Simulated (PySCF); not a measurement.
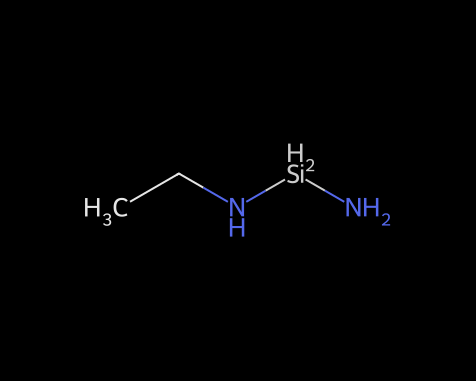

(Drawn from a calculation with PySCF.)

2D structure.

Q: Transcribe the drawing into SMILES.

A: CCN[SiH2]N

Q: What is the molecular formula?

A: C2H10N2Si.

Q: An optimisation with PBE0-D3(BJ)/def2-SVP gave a structure of which point group?

A: C1. Other conformers may differ.

The PBE0-D3(BJ)/def2-SVP geometry optimisation behind this (15 atoms in its input) needed 52 s (wall time) on one thread of Arm Neoverse V1, with a peak memory of 0.52 GiB. The host was shared, so the time is rough.
